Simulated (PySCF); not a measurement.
## Run report: AlHSF$_{2}$, frequency calculation

System: AlHSF$_{2}$.
Method: RKS PBE0-D4/def2-TZVP, density fitting (PySCF 2.14.0).

The geometry comes from this level: PBE0-D4/def2-TZVP.

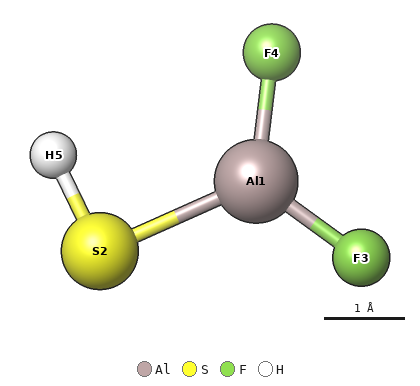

The structure as given in the input (ball-and-stick view, seen on its broad side; atoms are numbered from 1 in the order of the input). Sticks mark near contacts. Bond lengths as drawn: Al–F 1.64 Å, Al–S 2.15 Å and H–S 1.35 Å.

Results in brief

| quantity | value |
| --- | --- |
| outcome | converged |
| total energy | −22878.8490 eV |
| hardware | 4 threads of Arm Neoverse V1, 23 GiB of memory available, shared host |
| wall time | 93 s (CPU time 5.6 min) |
| peak memory | 1.9 GiB |

Input file
```python
import json, numpy as np
from pyscf import gto, scf, dft, mp, cc
EV, BOHR = 27.211386245988, 0.529177210903
mol = gto.M(atom="""
Al 0.028739 -0.700815 0.179562
S 1.788995 0.220689 -0.649814
F -0.921692 -1.632810 -0.770476
F -0.379239 -0.481745 1.750295
H 2.092094 0.790636 0.530886
""", basis="def2-tzvp", charge=0, spin=0, max_memory=8670, verbose=0)
def mean_field(mol, dm=None):
    mf = dft.RKS(mol, xc="pbe0").density_fit()
    mf.conv_tol = 1e-9; mf.grids.level = 4
    mf.kernel(dm0=dm)
    if not mf.converged: mf = mf.newton().run(mf.mo_coeff, mf.mo_occ)
    assert mf.converged
    return mf
def d4(mol):
    from pyscf.dispersion.dftd4 import DFTD4Dispersion
    real = gto.M(atom=[(mol.atom_pure_symbol(i), mol.atom_coord(i)) for i in range(5)], unit='B', charge=mol.charge, spin=None, basis='def2-svp', verbose=0)
    r = DFTD4Dispersion(real, xc="pbe0", atm=True).get_dispersion(grad=True); return r["energy"], r["gradient"]
def energy_and_gradient(mol, dm=None):
    mf = mean_field(mol, dm); e, g = d4(mol)
    return mf, (mf.e_tot + e) * EV, (mf.nuc_grad_method().kernel()[:5] + g) * EV / BOHR
out = {}
from pyscf.hessian import thermo
mf = mean_field(mol); n = mol.natm; h = mf.Hessian().kernel(); x0 = mol.atom_coords()
for i in range(n):
    for a in range(3):
        g = []
        for s in (1, -1):
            x = x0.copy(); x[i, a] += s * 0.005; g.append(d4(mol.set_geom_(x, unit='B', inplace=False))[1])
        h[i, :, a, :] += (g[0] - g[1]) / 0.01
for i in range(n): h[i, i] -= h[i].sum(0)  # translational sum rule: the analytic Hessian lacks the grid's response
w = thermo.harmonic_analysis(mol, h, imaginary_freq=False)['freq_wavenumber']; r = w[w > 0] * 1.239842e-4; T = [298.15, 498.15, 698.15, 898.15]
print("Vibrations: " + " ".join(f"{a:.2f}" for a in w) + f" cm⁻¹, zero-point energy {r.sum() / 2:.6f} eV")
A = [r.sum() / 2 + 8.617333e-5 * t * np.log(1 - np.exp(-r / 8.617333e-5 / t)).sum() for t in T]
out.update(energy=(mf.e_tot + d4(mol)[0]) * EV, converged=True, hessian=(h.transpose(0, 2, 1, 3).reshape(3 * n, -1) * EV / BOHR**2).round(5).tolist(), temperatures=T, free_energy=A)
out['s2'] = mf.spin_square()[0]; out['nelec'] = mol.nelec
print(f"Total energy {out['energy']:.6f} eV, <S^2> {out['s2']:.4f}")
json.dump(out, open("out.json", "w"), default=float)
```

Command:
```bash
OMP_NUM_THREADS=4 python run.py
```

The program's output
```
Vibrations: 158.03 228.52 255.39 264.24 481.90 668.42 816.41 942.64 2703.83 cm⁻¹, zero-point energy 0.404151 eV
Total energy -22878.848995 eV, <S^2> 0.0000
```

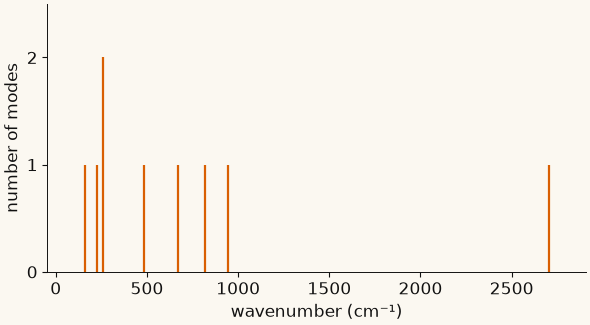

Harmonic vibrational wavenumbers from the force constants; neighbouring modes closer than 12 cm⁻¹ are counted in one stick. 9 modes from 158 to 2704 cm⁻¹, none imaginary.
